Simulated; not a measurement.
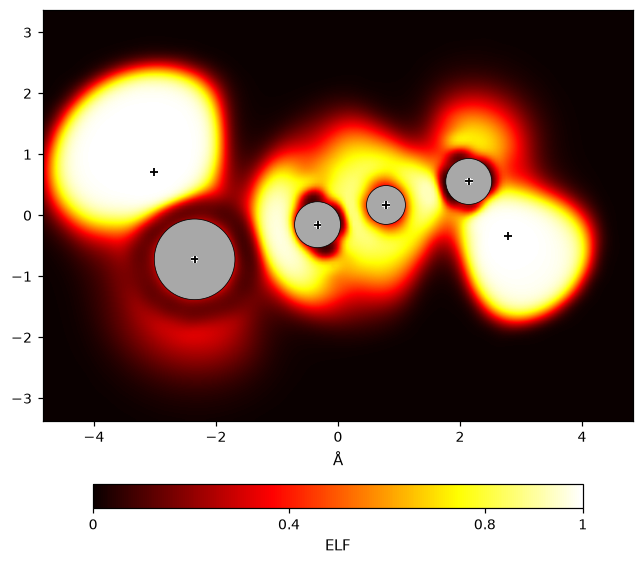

The electron localisation function on a plane through atoms (crosses mark nuclei in the plane; grey discs cover the cores).

Computed with RKS PBE0-D4/def2-TZVP.

Candidates:
A. C2H6GaN
B. AgH6N2 (charge +1)
C. Te2V (charge +1)

### Which system is this?

Candidate A: C2H6GaN on the plane of atoms C2, Ga1 and H8, which holds Ga, C, N and H. C–N (1.17 Å): the ELF peaks at about 0.85 between the atoms; a short, multiple covalent bond. C–Ga (2.09 Å): the ELF peaks at about 0.95 in the valence shell of C, 0.7 Å from its nucleus, and is about 0.35 at the midpoint.

Cost: 3 timed runs behind this (PBE0-D4/def2-TZVP single point) took 1 to 6 s of wall time each, on 4 threads of Arm Neoverse V1 or Arm Neoverse V2. Shared hosts; development build.
